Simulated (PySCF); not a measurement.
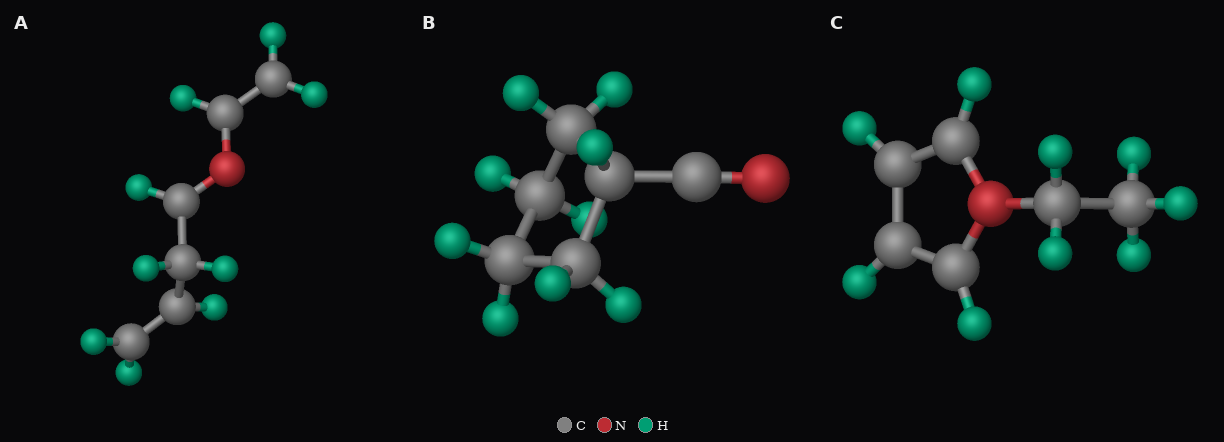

The picture comes from a calculation with PySCF.

```xyz
16
charge 0, multiplicity 1
C    -2.0895    0.1539    0.6480
C    -1.2837   -0.1808   -0.6081
N     0.1310   -0.0985   -0.3672
C     0.8890    1.0232   -0.4817
C     2.1676    0.7305   -0.0934
C     2.1831   -0.6268    0.2806
C     0.9133   -1.1041    0.1046
H    -3.1542    0.0849    0.4400
H    -1.8424   -0.5389    1.4491
H    -1.8626    1.1633    0.9830
H    -1.5245   -1.1951   -0.9413
H    -1.5434    0.5173   -1.4098
H     0.4673    1.9420   -0.8406
H     2.9992    1.4070   -0.0788
H     3.0291   -1.1831    0.6333
H     0.5133   -2.0857    0.2710
```

**Which picture belongs to the input above?**

C. The file holds C6H9N, `CCn1cccc1`.

Run times: 3 timed runs behind this (inputs of 16 atoms) took 51 to 76 s of wall time each, on one thread (processor not recorded).
